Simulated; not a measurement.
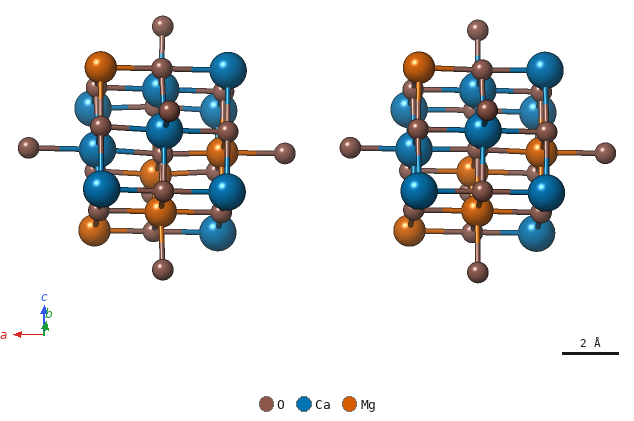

Two geometries of a crystal of O32Ca24Mg8 (a generated structure, set up in P1), drawn at one scale. One is the start of a relaxation, the other its converged end. A ball-and-stick model of the atoms within 5.0 Å of the atom that moves most (axes of the cell of the calculation (origin shifted)), seen from a free direction.

Level of theory: DFT, PBEsol, PAW, plane waves. Settings: plane-wave cutoff 420 eV; k-point mesh 1 × 1 × 1; mesh shifted by (0.25, 0.25, 0.25); no spin polarisation; cell relaxed at fixed shape; force threshold 0.03 eV/Å; at most 80 steps.

Which of the two is the end point?

The left one is the relaxed one. Over 10 geometry steps the energy falls by 2.306 eV per cell of the calculation. The largest force component goes from 1.2 to 0.0009 eV/Å. The pressure goes from 2.90 to 0.02 GPa. The largest move relative to the cell is that of an O atom, 0.24 Å along [−1 −2 −2]. By element the largest moves are O 0.24 Å, Mg 0.19 Å, Ca 0.10 Å. Cell: a = b = c 9.259 → 9.305 Å (+0.5 %). Volume +1.5 %. Some distances before and after: Mg–O 2.343 → 2.613 Å, Ca–O 2.299 → 2.501 Å, Mg–O 2.364 → 2.167 Å, Ca–O 2.278 → 2.443 Å. Among the angles between lasting bonds that change: Ca–O–Ca 91.8° → 85.2°, O–Mg–O 89.4° → 96.0°, Ca–O–Ca 92.0° → 85.8°. The space group stays P1 (No. 1).

Time and hardware: the run behind this (64 atoms in its input) took 2.5 min of wall time on 7 threads of Arm Neoverse V2. The host was shared with other jobs. The program was a development build.
